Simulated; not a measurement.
**Molecular dynamics of HO (charge −1) (part 1 of 2)**

HO, charge −1, computed with PBE-QIDH/def2-mTZVP, RKS.

The geometry comes from this level: PBE0-D4/def2-TZVPD. Figures and captions count atoms from 1; the log counts them from 0 in places.

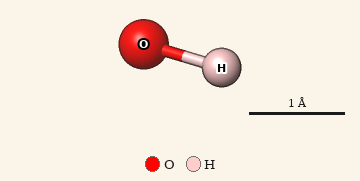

Figure 1. The input geometry (ball-and-stick view, seen at a tilt). Bond lengths as drawn: H–O 0.96 Å.

Input file
```yaml
crystal:
  periodic: [false, false, false]
  atoms:
    - {symbol: O, position_ang: [0.411800, -0.131800, 0.212500]}
    - {symbol: H, position_ang: [-0.411800, 0.131800, -0.212500]}
basis:
  gaussian: {orbitals: def2-mTZVP}
md:
  timestep: 0.25 fs
  n_steps: 50
  ensemble: nve_milne
  temperature: 300
  initial_velocities: maxwell_boltzmann
  seed: 65
total_charge: -1
hamiltonian: {xc: {name: PBE-QIDH}}
```

Hardware: 1 thread of Arm Neoverse V1, 24 GiB of memory available, shared host.

Launch command:
```bash
dft run job.yaml --threads 1 --pin off --max-ram 2610MiB --events-out events.jsonl --progress --plain --runs-dir runs
```

The program's output
```
Functional definition: PBE-QIDH
  name "PBE-QIDH"
  parameter a = 3^(-1/3)
  parameter c = 1/3
  exchange = (1 - a)*pbe_x + a*exact_x
  correlation = (1 - c)*pbe_c + c*(mp2_os + mp2_ss)
268 factors; integrals over basis functions are off by at most 6.6e-4 eV
mean field evaluation 1: about -2056.7325 eV, gradient 2.0e1 eV
mean field evaluation 2: about -2056.7323 eV, gradient 2.0e1 eV
mean field evaluation 4: about -2057.3910 eV, gradient 1.4e0 eV
mean field evaluation 8: about -2057.3954 eV, gradient 3.3e-3 eV
mean field -2057.39537313 eV, -75.6078854099 hartree, gradient 1.9e-6 eV, S^2 0.000000; 0 other end points of the search recorded, 0 dependent functions left out
1 core orbitals not correlated: weight in the atoms' cores, before any rotation towards them, 1.000 or more for the frozen orbitals, at most 0.000 for the correlated occupied ones
reference -2057.39537771 eV, -75.6078855782 hartree; 4, 4 occupied and 22, 22 virtual orbitals, 268 factors
second order -6.92009158 eV of doubles, -0.00000000 eV of singles
the calculation of the forces begins
mean field evaluation 16: about -2057.3955 eV, gradient 1.0e-2 eV
md step     0: t =     0.00 fs  T =   300.0 K  F+E_penalty+E_count = -2059.70207032 eV  E_kin = 0.012926 eV  conserved = -2059.68914432 eV  (33 SCF iters)
these checks for a lower state are left out or cut short: starts, cluster_reference, orbital_swaps, neighbouring_geometries, increment
268 factors; integrals over basis functions are off by at most 6.6e-4 eV
mean field -2057.39312939 eV, -75.6078029539 hartree, gradient 3.9e-6 eV, S^2 0.000000; 0 other end points of the search recorded, 0 dependent functions left out
1 core orbitals not correlated: weight in the atoms' cores, before any rotation towards them, 1.000 or more for the frozen orbitals, at most 0.000 for the correlated occupied ones
reference -2057.39313401 eV, -75.6078031237 hartree; 4, 4 occupied and 22, 22 virtual orbitals, 268 factors
second order -6.92692984 eV of doubles, -0.00000000 eV of singles
the calculation of the forces begins
md step     1: t =     0.25 fs  T =   300.9 K  F+E_penalty+E_count = -2059.70210600 eV  E_kin = 0.012963 eV  conserved = -2059.68914260 eV  (33 SCF iters)
[... from here on the SCF iterations and repeated set-up lines of each step are left out, up to the last step ...]
md step     2: t =     0.50 fs  T =   283.1 K  F+E_penalty+E_count = -2059.70134290 eV  E_kin = 0.012196 eV  conserved = -2059.68914696 eV  (30 SCF iters)
md step     3: t =     0.75 fs  T =   249.5 K  F+E_penalty+E_count = -2059.69989795 eV  E_kin = 0.010750 eV  conserved = -2059.68914828 eV  (30 SCF iters)
md step     4: t =     1.00 fs  T =   204.6 K  F+E_penalty+E_count = -2059.69796068 eV  E_kin = 0.008814 eV  conserved = -2059.68914713 eV  (30 SCF iters)
md step     5: t =     1.25 fs  T =   153.7 K  F+E_penalty+E_count = -2059.69576909 eV  E_kin = 0.006622 eV  conserved = -2059.68914694 eV  (30 SCF iters)
md step     6: t =     1.50 fs  T =   102.9 K  F+E_penalty+E_count = -2059.69358060 eV  E_kin = 0.004433 eV  conserved = -2059.68914807 eV  (30 SCF iters)
md step     7: t =     1.75 fs  T =    57.9 K  F+E_penalty+E_count = -2059.69164272 eV  E_kin = 0.002495 eV  conserved = -2059.68914732 eV  (30 SCF iters)
md step     8: t =     2.00 fs  T =    23.7 K  F+E_penalty+E_count = -2059.69016923 eV  E_kin = 0.001022 eV  conserved = -2059.68914724 eV  (31 SCF iters)
md step     9: t =     2.25 fs  T =     4.0 K  F+E_penalty+E_count = -2059.68931971 eV  E_kin = 0.000172 eV  conserved = -2059.68914768 eV  (30 SCF iters)
md step    10: t =     2.50 fs  T =     0.9 K  F+E_penalty+E_count = -2059.68918443 eV  E_kin = 0.000037 eV  conserved = -2059.68914753 eV  (24 SCF iters)
md step    11: t =     2.75 fs  T =    14.6 K  F+E_penalty+E_count = -2059.68977794 eV  E_kin = 0.000630 eV  conserved = -2059.68914753 eV  (25 SCF iters)
md step    12: t =     3.00 fs  T =    43.9 K  F+E_penalty+E_count = -2059.69103731 eV  E_kin = 0.001890 eV  conserved = -2059.68914719 eV  (31 SCF iters)
md step    13: t =     3.25 fs  T =    85.4 K  F+E_penalty+E_count = -2059.69282666 eV  E_kin = 0.003679 eV  conserved = -2059.68914769 eV  (30 SCF iters)
md step    14: t =     3.50 fs  T =   134.7 K  F+E_penalty+E_count = -2059.69495050 eV  E_kin = 0.005803 eV  conserved = -2059.68914778 eV  (30 SCF iters)
md step    15: t =     3.75 fs  T =   186.2 K  F+E_penalty+E_count = -2059.69717104 eV  E_kin = 0.008024 eV  conserved = -2059.68914674 eV  (31 SCF iters)
md step    16: t =     4.00 fs  T =   234.0 K  F+E_penalty+E_count = -2059.69923105 eV  E_kin = 0.010083 eV  conserved = -2059.68914779 eV  (32 SCF iters)
md step    17: t =     4.25 fs  T =   272.3 K  F+E_penalty+E_count = -2059.70088223 eV  E_kin = 0.011734 eV  conserved = -2059.68914793 eV  (31 SCF iters)
md step    18: t =     4.50 fs  T =   296.3 K  F+E_penalty+E_count = -2059.70191387 eV  E_kin = 0.012767 eV  conserved = -2059.68914649 eV  (31 SCF iters)
md step    19: t =     4.75 fs  T =   302.5 K  F+E_penalty+E_count = -2059.70218098 eV  E_kin = 0.013033 eV  conserved = -2059.68914784 eV  (33 SCF iters)
md step    20: t =     5.00 fs  T =   289.6 K  F+E_penalty+E_count = -2059.70162802 eV  E_kin = 0.012480 eV  conserved = -2059.68914800 eV  (33 SCF iters)
md step    21: t =     5.25 fs  T =   258.9 K  F+E_penalty+E_count = -2059.70030293 eV  E_kin = 0.011156 eV  conserved = -2059.68914656 eV  (35 SCF iters)
md step    22: t =     5.50 fs  T =   213.8 K  F+E_penalty+E_count = -2059.69835926 eV  E_kin = 0.009211 eV  conserved = -2059.68914789 eV  (32 SCF iters)
md step    23: t =     5.75 fs  T =   160.0 K  F+E_penalty+E_count = -2059.69604206 eV  E_kin = 0.006894 eV  conserved = -2059.68914806 eV  (31 SCF iters)
md step    24: t =     6.00 fs  T =   104.7 K  F+E_penalty+E_count = -2059.69365872 eV  E_kin = 0.004512 eV  conserved = -2059.68914704 eV  (31 SCF iters)
md step    25: t =     6.25 fs  T =    55.5 K  F+E_penalty+E_count = -2059.69153786 eV  E_kin = 0.002390 eV  conserved = -2059.68914794 eV  (30 SCF iters)
md step    26: t =     6.50 fs  T =    19.3 K  F+E_penalty+E_count = -2059.68997932 eV  E_kin = 0.000831 eV  conserved = -2059.68914805 eV  (31 SCF iters)
md step    27: t =     6.75 fs  T =     1.4 K  F+E_penalty+E_count = -2059.68920737 eV  E_kin = 0.000060 eV  conserved = -2059.68914770 eV  (30 SCF iters)
md step    28: t =     7.00 fs  T =     4.3 K  F+E_penalty+E_count = -2059.68933496 eV  E_kin = 0.000187 eV  conserved = -2059.68914781 eV  (24 SCF iters)
md step    29: t =     7.25 fs  T =    27.7 K  F+E_penalty+E_count = -2059.69034319 eV  E_kin = 0.001195 eV  conserved = -2059.68914777 eV  (30 SCF iters)
md step    30: t =     7.50 fs  T =    68.2 K  F+E_penalty+E_count = -2059.69208531 eV  E_kin = 0.002937 eV  conserved = -2059.68914816 eV  (30 SCF iters)
md step    31: t =     7.75 fs  T =   119.9 K  F+E_penalty+E_count = -2059.69431187 eV  E_kin = 0.005164 eV  conserved = -2059.68914740 eV  (30 SCF iters)
md step    32: t =     8.00 fs  T =   175.5 K  F+E_penalty+E_count = -2059.69670974 eV  E_kin = 0.007562 eV  conserved = -2059.68914729 eV  (30 SCF iters)
md step    33: t =     8.25 fs  T =   227.5 K  F+E_penalty+E_count = -2059.69895155 eV  E_kin = 0.009803 eV  conserved = -2059.68914832 eV  (30 SCF iters)
md step    34: t =     8.50 fs  T =   269.1 K  F+E_penalty+E_count = -2059.70074368 eV  E_kin = 0.011597 eV  conserved = -2059.68914700 eV  (30 SCF iters)
md step    35: t =     8.75 fs  T =   295.2 K  F+E_penalty+E_count = -2059.70186417 eV  E_kin = 0.012717 eV  conserved = -2059.68914694 eV  (30 SCF iters)
md step    36: t =     9.00 fs  T =   302.6 K  F+E_penalty+E_count = -2059.70218837 eV  E_kin = 0.013040 eV  conserved = -2059.68914834 eV  (33 SCF iters)
md step    37: t =     9.25 fs  T =   291.3 K  F+E_penalty+E_count = -2059.70169798 eV  E_kin = 0.012551 eV  conserved = -2059.68914689 eV  (33 SCF iters)
md step    38: t =     9.50 fs  T =   262.9 K  F+E_penalty+E_count = -2059.70047544 eV  E_kin = 0.011329 eV  conserved = -2059.68914692 eV  (30 SCF iters)
md step    39: t =     9.75 fs  T =   221.4 K  F+E_penalty+E_count = -2059.69868677 eV  E_kin = 0.009539 eV  conserved = -2059.68914827 eV  (30 SCF iters)
md step    40: t =    10.00 fs  T =   172.0 K  F+E_penalty+E_count = -2059.69655598 eV  E_kin = 0.007409 eV  conserved = -2059.68914704 eV  (31 SCF iters)
md step    41: t =    10.25 fs  T =   120.5 K  F+E_penalty+E_count = -2059.69433692 eV  E_kin = 0.005190 eV  conserved = -2059.68914708 eV  (30 SCF iters)
md step    42: t =    10.50 fs  T =    72.8 K  F+E_penalty+E_count = -2059.69228403 eV  E_kin = 0.003136 eV  conserved = -2059.68914800 eV  (30 SCF iters)
md step    43: t =    10.75 fs  T =    34.3 K  F+E_penalty+E_count = -2059.69062520 eV  E_kin = 0.001478 eV  conserved = -2059.68914730 eV  (30 SCF iters)
md step    44: t =    11.00 fs  T =     9.1 K  F+E_penalty+E_count = -2059.68954108 eV  E_kin = 0.000394 eV  conserved = -2059.68914733 eV  (30 SCF iters)
md step    45: t =    11.25 fs  T =     0.0 K  F+E_penalty+E_count = -2059.68914809 eV  E_kin = 0.000000 eV  conserved = -2059.68914759 eV  (34 SCF iters)
md step    46: t =    11.50 fs  T =     7.9 K  F+E_penalty+E_count = -2059.68948752 eV  E_kin = 0.000340 eV  conserved = -2059.68914757 eV  (24 SCF iters)
md step    47: t =    11.75 fs  T =    31.9 K  F+E_penalty+E_count = -2059.69052357 eV  E_kin = 0.001376 eV  conserved = -2059.68914755 eV  (32 SCF iters)
md step    48: t =    12.00 fs  T =    69.6 K  F+E_penalty+E_count = -2059.69214548 eV  E_kin = 0.002998 eV  conserved = -2059.68914709 eV  (30 SCF iters)
md step    49: t =    12.25 fs  T =   116.7 K  F+E_penalty+E_count = -2059.69417665 eV  E_kin = 0.005029 eV  conserved = -2059.68914779 eV  (30 SCF iters)
these checks for a lower state are left out or cut short: starts, cluster_reference, orbital_swaps, neighbouring_geometries, increment
268 factors; integrals over basis functions are off by at most 6.5e-4 eV
mean field -2057.37986111 eV, -75.6073153537 hartree, gradient 6.1e-7 eV, S^2 0.000000; 0 other end points of the search recorded, 0 dependent functions left out
1 core orbitals not correlated: weight in the atoms' cores, before any rotation towards them, 1.000 or more for the frozen orbitals, at most 0.000 for the correlated occupied ones
reference -2057.37986587 eV, -75.6073155285 hartree; 4, 4 occupied and 22, 22 virtual orbitals, 268 factors
second order -6.94959226 eV of doubles, -0.00000000 eV of singles
the calculation of the forces begins
268 factors; integrals over basis functions are off by at most 6.5e-4 eV
mean field -2057.37986111 eV, -75.6073153537 hartree, gradient 6.1e-7 eV, S^2 0.000000; 1 other end points of the search recorded, 0 dependent functions left out
1 core orbitals not correlated: weight in the atoms' cores, before any rotation towards them, 1.000 or more for the frozen orbitals, at most 0.000 for the correlated occupied ones
reference -2057.37986587 eV, -75.6073155285 hartree; 4, 4 occupied and 22, 22 virtual orbitals, 268 factors
second order -6.94959226 eV of doubles, -0.00000000 eV of singles
the calculation of the forces begins
md step    50: t =    12.50 fs  T =   168.1 K  F+E_penalty+E_count = -2059.69639186 eV  E_kin = 0.007244 eV  conserved = -2059.68914771 eV  (34 SCF iters)
```

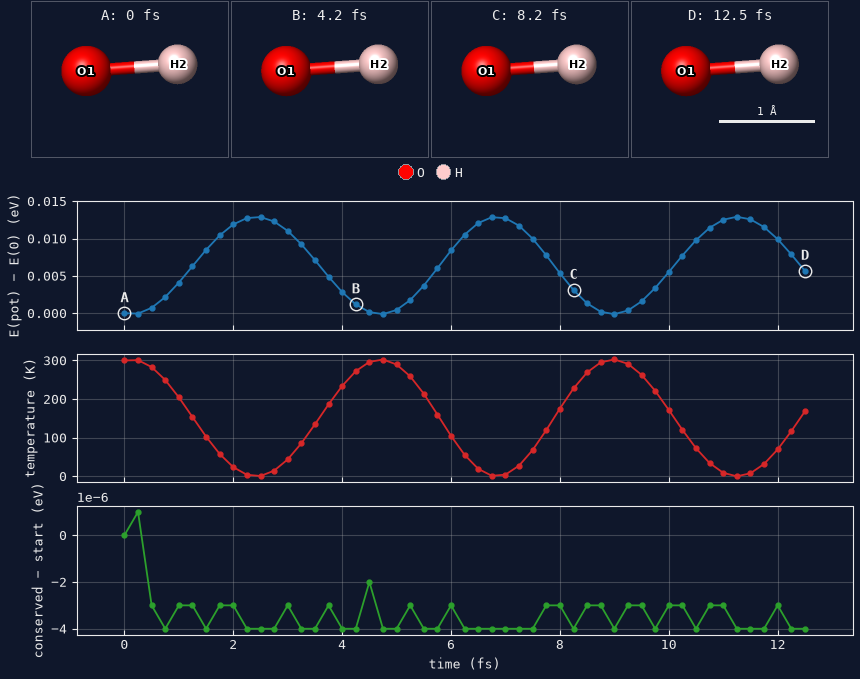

Figure 2. Frames of the molecular dynamics (ball-and-stick, seen at an oblique angle) above the curves, on which the letters mark them. The trajectory kept here has 51 frames over 12.5 fs. The temperature starts at 300 K, ranges from 0 to 303 K and averages 121 K over the second half. The potential energy ends 0.006 eV above its first value. The conserved quantity stays within 5e-06 eV. After an unweighted best fit of the last frame on the first, the root-mean-square displacement is 0.01 Å.

```
Total energy: -2059.69639662 eV, -75.6924464635 hartree
Atom 0 at     0.412700    -0.132088     0.212964 Å, force    -0.626248     0.200436    -0.323161 eV/Å
Atom 1 at    -0.426082     0.136371    -0.219870 Å, force     0.626248    -0.200436     0.323161 eV/Å
Dipole moment:    -0.229722     0.073524    -0.118543 e Å
```

Trajectory as extended XYZ (Å, eV, eV/Å), 51 frames, from step=0 to step=50
```
2
Properties=species:S:1:pos:R:3:forces:R:3 step=0 time_fs=0.0 energy=-2059.70207 temperature=300.0
O     0.4118   -0.1318    0.2125    0.0950  -0.0304   0.0490
H    -0.4118    0.1318   -0.2125   -0.0950   0.0304  -0.0490
2
Properties=species:S:1:pos:R:3:forces:R:3 step=1 time_fs=0.2 energy=-2059.70211 temperature=300.9
O     0.4120   -0.1319    0.2126   -0.0793   0.0254  -0.0409
H    -0.4151    0.1329   -0.2142    0.0793  -0.0254   0.0409
2
Properties=species:S:1:pos:R:3:forces:R:3 step=2 time_fs=0.5 energy=-2059.70134 temperature=283.1
O     0.4122   -0.1319    0.2127   -0.2453   0.0785  -0.1266
H    -0.4183    0.1339   -0.2159    0.2453  -0.0785   0.1266
2
Properties=species:S:1:pos:R:3:forces:R:3 step=3 time_fs=0.8 energy=-2059.69990 temperature=249.5
O     0.4124   -0.1320    0.2128   -0.3994   0.1278  -0.2061
H    -0.4214    0.1349   -0.2174    0.3994  -0.1278   0.2061
2
Properties=species:S:1:pos:R:3:forces:R:3 step=4 time_fs=1.0 energy=-2059.69796 temperature=204.6
O     0.4126   -0.1321    0.2129   -0.5378   0.1721  -0.2775
H    -0.4242    0.1358   -0.2189    0.5378  -0.1721   0.2775
2
Properties=species:S:1:pos:R:3:forces:R:3 step=5 time_fs=1.2 energy=-2059.69577 temperature=153.7
O     0.4127   -0.1321    0.2130   -0.6577   0.2105  -0.3394
H    -0.4267    0.1366   -0.2202    0.6577  -0.2105   0.3394
```

Time and hardware: the run behind this (2 atoms in its input) needed 21 s (wall time) on one thread of Arm Neoverse V1. The machine was shared, so the time is rough. The program was a development build.
